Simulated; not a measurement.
System: CH$_{3}$ClZn···CH$_{4}$.

```
atom    x (Å)    y (Å)    z (Å)
  Zn  -1.6643  -0.0664   0.0807
   C   1.5295   1.1540   0.5651
   C  -0.9853  -1.6000  -0.8651
   H   0.7007   1.7360   0.9690
  Cl  -2.4622   1.5954   1.1102
   H   1.4297   1.0674  -0.5174
   H   2.4672   1.6580   0.7973
   H   1.5386   0.1599   1.0131
   H  -1.4002  -1.6393  -1.8739
   H   0.1022  -1.5456  -0.9363
   H  -1.2557  -2.5194  -0.3427
```

The product side of a reaction path; geometry: PBE0-D4/def2-TZVP.

All numbers below come from an electronic-structure code, RKS PBE0-D4/def2-TZVPP.

What can the converged electron density and electron localisation function tell about the bonding?

C2···Zn1 (3.45 Å): the density falls to about 0.03 e/Å³ on the way; the ELF dips to about 0 between them.
C–Zn (1.93 Å): the density is about 0.8 e/Å³ at the midpoint; the ELF peaks at about 0.90 in the valence shell of C, 0.7 Å from its nucleus, and is about 0.45 at the midpoint.
Zn–Cl (2.11 Å): ρ at the midpoint is about 0.73 e/Å³; the ELF peaks at about 0.80 in the valence shell of Cl, 0.8 Å from its nucleus, and is about 0.50 at the midpoint.
C–H (1.09 Å): ρ at the midpoint is about 2 e/Å³; the ELF climbs to about 1 towards the hydrogen, as it does in any bond to H; an ordinary covalent bond to hydrogen.

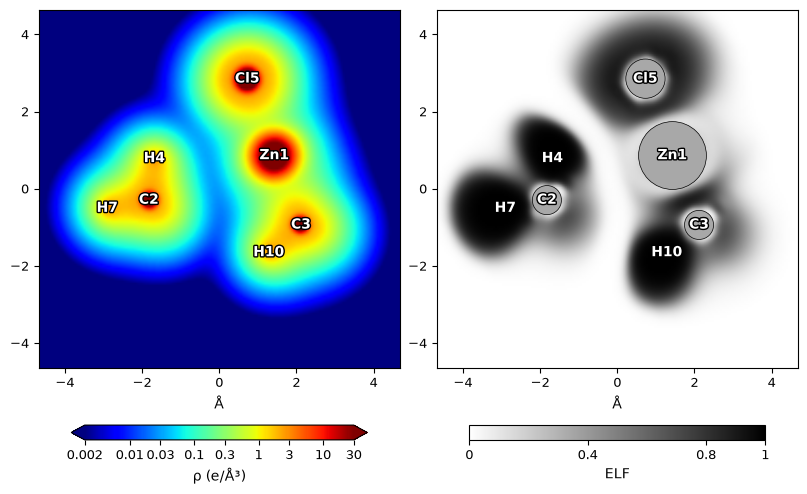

Computed electron density and electron localisation function on the plane of atoms H4, C2 and H7, in this order. Grey discs cover the atomic cores in the ELF map. 

Cost: the PBE0-D4/def2-TZVPP run behind this (11 atoms in its input) took 2.4 s of wall time on 8 threads of Arm Neoverse V1. Command: `dft run in.yaml --threads 8 --pin off --events-out ev --progress --plain --max-ram 19148MiB`. The host was shared, and the program was a development build.
